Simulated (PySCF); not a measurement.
# C6H12F2: a tour of settings, part 2 of 3

PySCF 2.14.0. Atoms count from 0. The steps go on from the part before.

### 4 J couplings: PBE0/6-311G**

Job settings and geometry (Å):

```
{"job": {"kind": "j", "xc": "PBE0", "basis": "6-311G**", "scf": {"level_shift": 0.3}, "grid": 3}, "charge": 0, "multiplicity": 1}
C      2.163703    -0.120146     0.023333
C      0.884117    -0.336191    -0.777347
C     -0.418701    -0.009921    -0.024207
C     -0.594918    -0.879303     1.222248
C     -0.465163     1.464678     0.395393
F     -0.197304     2.290572    -0.670011
C     -1.583651    -0.271001    -0.991364
F     -2.792903    -0.061624    -0.373180
H      3.019019    -0.402004    -0.586257
H      2.281669     0.924066     0.299171
H      2.175971    -0.727908     0.924092
H      0.839082    -1.379600    -1.098479
H      0.925818     0.286107    -1.673878
H      0.149023    -0.635110     1.975098
H     -1.581011    -0.718883     1.651874
H     -0.498491    -1.930610     0.961622
H     -1.462496     1.730290     0.759464
H      0.280284     1.686198     1.163696
H     -1.544334     0.410229    -1.846894
H     -1.584861    -1.309161    -1.337409
```

With the program's defaults for keys left out, this is: PBE0/6-311G** indirect spin-spin coupling, non-relativistic, gas phase.

What it wrote:

```text
final grid: 230928 points
cycle   1  E = -435.0705047674  dE =  7.526e-01  |g| = 7.734e-01  |ddm| = 3.223e+00
cycle   2  E = -435.1114310071  dE = -4.093e-02  |g| = 7.322e-01  |ddm| = 1.023e+00
cycle   3  E = -435.1798283224  dE = -6.840e-02  |g| = 1.438e-01  |ddm| = 2.824e-01
cycle   4  E = -435.1836181269  dE = -3.790e-03  |g| = 2.274e-02  |ddm| = 1.232e-01
cycle   5  E = -435.1837369828  dE = -1.189e-04  |g| = 6.176e-03  |ddm| = 4.521e-02
cycle   6  E = -435.1837466252  dE = -9.642e-06  |g| = 1.655e-03  |ddm| = 1.107e-02
cycle   7  E = -435.1837475897  dE = -9.645e-07  |g| = 4.886e-04  |ddm| = 3.932e-03
cycle   8  E = -435.1837477186  dE = -1.289e-07  |g| = 1.784e-04  |ddm| = 1.474e-03
cycle   9  E = -435.1837477384  dE = -1.974e-08  |g| = 7.011e-05  |ddm| = 5.981e-04
cycle  10  E = -435.1837477416  dE = -3.216e-09  |g| = 2.973e-05  |ddm| = 2.426e-04
cycle  11  E = -435.1837477421  dE = -5.396e-10  |g| = 1.117e-05  |ddm| = 9.350e-05
level shift removed, Fock matrix diagonalised once more
converged SCF energy = -435.1837477421

Indirect spin-spin couplings (Hz)
  i      j    bonds     total        FC       PSO       DSO        SD
  0 C    1 C    1     31.967    32.036    -0.277     0.208         -
  0 C    2 C    2     -1.333    -1.295    -0.089     0.051         -
  0 C    3 C    3      1.519     1.562    -0.065     0.022         -
  0 C    4 C    3      1.499     1.549    -0.088     0.038         -
  0 C    6 C    3      5.183     5.205     0.020    -0.042         -
  0 C    7 F    4      2.020     2.363    -0.315    -0.240     0.212
  0 C    8 H    1    116.158   114.275     1.200     0.683         -
  0 C    9 H    1    116.090   114.203     1.123     0.764         -
  0 C   10 H    1    115.677   113.779     1.150     0.748         -
  0 C   11 H    2     -4.166    -4.143     0.090    -0.113         -
  0 C   12 H    2     -4.421    -4.411     0.071    -0.082         -
  0 C   13 H    4      0.406     0.333    -0.189     0.262         -
  0 C   14 H    4      0.443     0.488     0.234    -0.279         -
  0 C   16 H    4      0.174     0.229     0.244    -0.299         -
  0 C   17 H    4      0.268     0.185    -0.213     0.296         -
  0 C   18 H    4     -0.277    -0.236     0.153    -0.194         -
  0 C   19 H    4     -0.229    -0.190     0.147    -0.186         -
  1 C    2 C    1     32.649    33.023    -0.689     0.315         -
  1 C    3 C    2     -0.940    -0.799    -0.179     0.038         -
  1 C    4 C    2     -1.734    -1.721    -0.075     0.061         -
  1 C    5 F    3      4.991     5.884    -1.071     0.144     0.033
  1 C    6 C    2      4.889     4.875    -0.072     0.085         -
  1 C    7 F    3      2.145     4.010    -1.933    -0.250     0.318
  1 C    8 H    2     -3.454    -3.459     0.099    -0.094         -
  1 C    9 H    2     -4.563    -4.599     0.098    -0.062         -
  1 C   10 H    2     -4.637    -4.659     0.104    -0.082         -
  1 C   11 H    1    116.787   114.893     0.846     1.048         -
  1 C   12 H    1    118.099   116.293     0.724     1.082         -
  1 C   13 H    3      1.129     1.165    -0.084     0.047         -
  1 C   14 H    3      7.915     8.015     0.265    -0.365         -
  1 C   15 H    3      2.981     2.959    -0.138     0.160         -
  1 C   16 H    3      4.898     4.974     0.305    -0.381         -
  1 C   17 H    3      1.644     1.615    -0.035     0.064         -
  1 C   18 H    3      0.944     0.894    -0.120     0.170         -
  1 C   19 H    3      1.300     1.246    -0.136     0.190         -
  2 C    3 C    1     32.818    33.215    -0.685     0.288         -
  2 C    4 C    1     35.869    36.691    -1.168     0.347         -
  2 C    5 F    2     13.269    11.536    -0.061     0.159     1.635
  2 C    6 C    1     34.959    35.766    -1.149     0.342         -
  2 C    7 F    2     12.055    10.296    -0.022     0.146     1.636
  2 C    8 H    3      8.319     8.382     0.231    -0.294         -
  2 C    9 H    3      1.584     1.562    -0.124     0.146         -
  2 C   10 H    3      1.730     1.702    -0.131     0.160         -
  2 C   11 H    2     -3.633    -3.710    -0.100     0.177         -
  2 C   12 H    2     -4.354    -4.445    -0.111     0.203         -
  2 C   13 H    2     -3.854    -3.952    -0.009     0.106         -
  2 C   14 H    2     -4.374    -4.472    -0.029     0.127         -
  2 C   15 H    2     -3.766    -3.815    -0.063     0.112         -
  2 C   16 H    2     -1.725    -1.698    -0.195     0.168         -
  2 C   17 H    2     -1.137    -1.111    -0.175     0.149         -
  2 C   18 H    2     -1.607    -1.576    -0.188     0.157         -
  2 C   19 H    2     -1.110    -1.081    -0.161     0.131         -
  3 C    4 C    2      4.952     4.955    -0.071     0.069         -
  3 C    5 F    3      3.219     4.662    -1.602    -0.281     0.439
  3 C    6 C    2     -1.598    -1.517    -0.133     0.052         -
  3 C    7 F    3      5.018     6.032    -1.090     0.089    -0.013
  3 C    9 H    4     -0.193    -0.172     0.045    -0.066         -
  3 C   10 H    4      0.249     0.183    -0.246     0.312         -
  3 C   11 H    3      2.239     2.226    -0.084     0.097         -
  3 C   12 H    3      6.465     6.572     0.285    -0.392         -
  3 C   13 H    1    115.836   113.898     1.080     0.858         -
  3 C   14 H    1    117.960   116.121     0.966     0.874         -
  3 C   15 H    1    117.873   115.964     1.054     0.856         -
  3 C   16 H    3      0.555     0.514    -0.060     0.101         -
  3 C   17 H    3      1.516     1.461    -0.102     0.157         -
  3 C   18 H    3      5.504     5.602     0.322    -0.420         -
  3 C   19 H    3      2.587     2.544    -0.042     0.085         -
  4 C    5 F    1   -210.387  -258.197    27.142     0.884    19.784
  4 C    6 C    2     -2.233    -2.244    -0.071     0.081         -
  4 C    7 F    3      2.983     3.779    -0.887     0.150    -0.058
  4 C    9 H    4      0.229     0.187    -0.331     0.373         -
  4 C   10 H    4     -0.208    -0.175    -0.046     0.013         -
  4 C   11 H    3      4.954     5.016     0.290    -0.352         -
  4 C   12 H    3      1.371     1.365    -0.099     0.105         -
  4 C   13 H    3      3.374     3.266    -0.144     0.252         -
  4 C   14 H    3      1.862     1.761    -0.110     0.212         -
  4 C   15 H    3     12.231    12.241     0.318    -0.328         -
  4 C   16 H    1    138.759   137.914    -0.413     1.259         -
  4 C   17 H    1    136.502   135.626    -0.370     1.247         -
  4 C   18 H    3      2.388     2.362    -0.145     0.171         -
  4 C   19 H    3      4.721     4.789     0.303    -0.371         -
  5 F    6 C    3      1.188     1.771    -0.640     0.131    -0.074
  5 F    7 F    4     -0.945     1.107    -1.841    -0.338     0.127
  5 F    9 H    5      0.429     0.059    -0.308     0.882    -0.204
  5 F   11 H    4      2.088     2.471     0.915    -1.174    -0.124
  5 F   12 H    4      2.132     2.212    -1.530     1.526    -0.075
  5 F   13 H    4     -1.069    -0.366     0.181    -0.931     0.047
  5 F   14 H    4     -1.745    -0.964     0.178    -1.051     0.092
  5 F   15 H    4      7.178     7.884     0.666    -1.386     0.014
  5 F   16 H    2     45.567    40.433     9.472    -0.693    -3.646
  5 F   17 H    2     46.227    40.683     9.853    -0.742    -3.566
  5 F   18 H    4      1.548     1.233    -0.953     1.415    -0.148
  5 F   19 H    4      1.064     1.345     1.049    -1.187    -0.143
  6 C    7 F    1   -210.814  -257.437    26.210     0.863    19.550
  6 C    9 H    4     -0.471    -0.452     0.168    -0.187         -
  6 C   10 H    4     -0.500    -0.481     0.160    -0.179         -
  6 C   11 H    3      2.873     2.771    -0.176     0.278         -
  6 C   12 H    3      3.097     2.974    -0.181     0.305         -
  6 C   13 H    3      7.317     7.394     0.285    -0.361         -
  6 C   14 H    3      2.218     2.244    -0.150     0.124         -
  6 C   15 H    3      1.878     1.920    -0.178     0.136         -
  6 C   16 H    3      2.785     2.749    -0.152     0.188         -
  6 C   17 H    3      5.051     5.116     0.302    -0.367         -
  6 C   18 H    1    138.743   137.896    -0.395     1.242         -
  6 C   19 H    1    136.822   135.965    -0.354     1.211         -
  7 F    8 H    5      2.173     2.287     0.803    -1.015     0.098
  7 F    9 H    5     -0.418    -0.171     0.639    -0.874    -0.011
  7 F   10 H    5     -0.372    -0.148     0.600    -0.806    -0.018
  7 F   11 H    4     -1.425    -0.667     0.095    -0.892     0.040
  7 F   12 H    4     -1.553    -0.665    -0.004    -0.945     0.060
  7 F   13 H    4      2.187     2.573     0.875    -1.135    -0.127
  7 F   14 H    4      2.830     2.873    -1.427     1.492    -0.109
  7 F   15 H    4     -0.311    -0.500     0.855    -0.334    -0.333
  7 F   16 H    4      2.140     1.906    -1.174     1.566    -0.157
  7 F   17 H    4      1.745     2.067     0.941    -1.123    -0.141
  7 F   18 H    2     46.005    41.048     9.327    -0.736    -3.634
  7 F   19 H    2     45.931    40.631     9.686    -0.818    -3.567
  8 H    9 H    2    -13.530   -13.381     2.231    -2.380         -
  8 H   10 H    2    -13.162   -12.993     2.287    -2.455         -
  8 H   11 H    3      3.639     3.697     0.092    -0.150         -
  8 H   12 H    3      3.266     3.308     0.099    -0.141         -
  8 H   13 H    5     -0.176    -0.057     0.723    -0.842         -
  8 H   14 H    5     -0.349    -0.137     1.214    -1.427         -
  8 H   16 H    5     -0.374    -0.134     1.272    -1.512         -
  8 H   17 H    5     -0.179    -0.072     0.704    -0.810         -
  9 H   10 H    2    -11.275   -11.140     2.170    -2.306         -
  9 H   11 H    3     12.121    12.532     2.183    -2.594         -
  9 H   12 H    3      3.697     3.709    -0.004    -0.008         -
  9 H   16 H    5     -0.203    -0.050     0.773    -0.926         -
  9 H   17 H    5      0.371    -0.135    -2.396     2.902         -
 10 H   11 H    3      3.098     3.171     0.198    -0.271         -
 10 H   12 H    3     12.193    12.595     2.168    -2.570         -
 10 H   13 H    5      0.332    -0.123    -2.300     2.755         -
 10 H   14 H    5     -0.195    -0.101     0.700    -0.795         -
 11 H   12 H    2    -12.423   -12.420     1.598    -1.601         -
 11 H   13 H    4     -0.349    -0.217     0.459    -0.590         -
 11 H   14 H    4     -0.432    -0.234     1.075    -1.273         -
 11 H   16 H    4      0.555     0.817     1.507    -1.769         -
 11 H   17 H    4     -0.678    -0.445     1.287    -1.520         -
 11 H   18 H    4     -0.166    -0.184     0.173    -0.155         -
 11 H   19 H    4      0.254    -0.146    -1.662     2.061         -
 12 H   13 H    4     -0.718    -0.462     1.265    -1.521         -
 12 H   14 H    4      1.268     1.522     1.488    -1.742         -
 12 H   15 H    4     -0.182     0.025     1.154    -1.361         -
 12 H   16 H    4     -0.742    -0.459     1.217    -1.500         -
 12 H   17 H    4     -0.344    -0.185     0.497    -0.656         -
 12 H   18 H    4      0.245    -0.166    -1.694     2.105         -
 12 H   19 H    4     -0.155    -0.211     0.003     0.053         -
 13 H   14 H    2    -12.775   -12.710     1.964    -2.029         -
 13 H   15 H    2    -12.552   -12.453     2.032    -2.130         -
 13 H   16 H    4     -0.178    -0.178     0.211    -0.212         -
 13 H   17 H    4      0.195    -0.176    -1.628     1.999         -
 13 H   18 H    4      1.748     2.019     1.552    -1.823         -
 13 H   19 H    4     -0.399    -0.190     1.262    -1.470         -
 14 H   15 H    2    -13.164   -13.091     1.961    -2.034         -
 14 H   16 H    4      0.168    -0.146    -1.331     1.645         -
 14 H   17 H    4     -0.170    -0.184     0.152    -0.138         -
 14 H   18 H    4     -0.607    -0.289     1.339    -1.657         -
 14 H   19 H    4     -0.318    -0.226     0.225    -0.317         -
 15 H   16 H    4     -0.648    -0.452     1.234    -1.430         -
 15 H   17 H    4     -0.431    -0.257     1.133    -1.307         -
 15 H   18 H    4     -0.358    -0.105     1.261    -1.514         -
 16 H   17 H    2     -9.362    -9.287     1.510    -1.585         -
 16 H   18 H    4     -0.234    -0.222    -0.106     0.094         -
 16 H   19 H    4     -0.535    -0.239     1.382    -1.677         -
 17 H   18 H    4     -0.601    -0.312     1.383    -1.672         -
 17 H   19 H    4      1.293     1.573     1.566    -1.846         -
 18 H   19 H    2     -8.843    -8.743     1.586    -1.687         -
```

It took 75 s on 1 thread of Arm Neoverse V2, shared host; peak memory 0.98 GiB.

The basis is not made for couplings: without tight functions at the nuclei these values are rough.

Beyond four bonds or across contacts, the largest of 1 Hz or more: F7–H8 2.2 Hz.

A choice of the couplings up to four bonds, sorted by the number of bonds, with means over like pairs; isotopes 13C, 19F, 1H:

```csv
pair,bonds,J (Hz),Fermi contact (Hz)
C4–F5,1,-210.6,-257.8
C4–H16,1,137.8,136.9
C4–H17,1,137.6,136.8
C1–H11,1,117.4,115.6
C3–H13,1,117.2,115.3
C0–H8,1,116.0,114.1
C2–C4,1,35.4,36.2
C2–C3,1,32.8,33.2
C1–C2,1,32.6,33.0
F5–H17,2,46.1,40.9
F5–H16,2,45.7,40.5
H13–H14,2,-12.8,-12.8
C2–F5,2,12.7,10.9
H8–H9,2,-12.7,-12.5
H11–H12,2,-12.4,-12.4
H16–H17,2,-9.1,-9.0
C0–H11,2,-4.3,-4.3
C1–H8,2,-4.2,-4.2
H8–H11,3,6.3,6.5
C4–H13,3,4.8,4.8
C3–H11,3,4.4,4.4
C3–F5,3,4.1,5.3
C4–H11,3,4.0,4.0
C1–H13,3,4.0,4.0
C2–H8,3,3.9,3.9
C4–H19,3,3.8,3.8
C4–H18,3,3.7,3.7
F5–H18,4,1.6,1.7
F5–H19,4,1.6,1.6
F5–H13,4,1.5,1.9
C0–F7,4,1.0,1.2
```

Means hide unlike values in this fixed geometry: H8–H11 from 3.1 to 12.2 Hz; C4–H13 from 1.9 to 12.2 Hz; C3–H11 from 2.2 to 6.5 Hz. They hold only if the pairs exchange fast.

The spin-dipole term was solved for some atoms only; pairs without it lack that part.

Joined with the shifts from before (PBE0/ANO-RCC-VDZP, unscaled), the couplings predict the line list below for 500 MHz.

¹H NMR δ 4.48 (ddd, J = 46.1, 9.1, 1.6 Hz, 2H), 4.30 (ddd, J = 45.7, 9.1, 1.6 Hz, 2H), 1.22 (q, J = 6.3 Hz, 2H), 0.94 (t, J = 6.3 Hz, 3H), 0.84 (t, J = 1.5 Hz, 3H). The letters are first-order; like nuclei with unlike couplings give more lines.

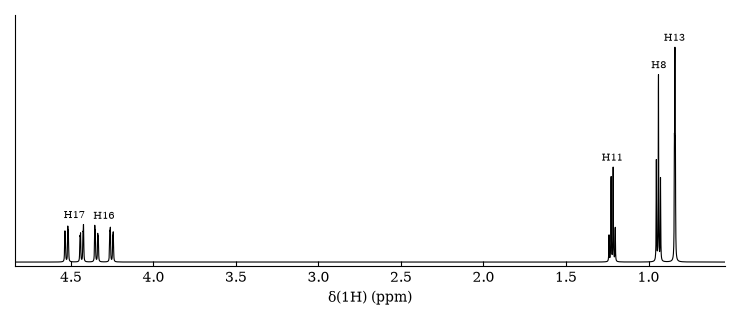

Simulated proton spectrum at 500 MHz, by exact diagonalisation of each spin system; lines 1.2 Hz wide, exchangeable protons uncoupled.

(Continued in part 3 of 3.)
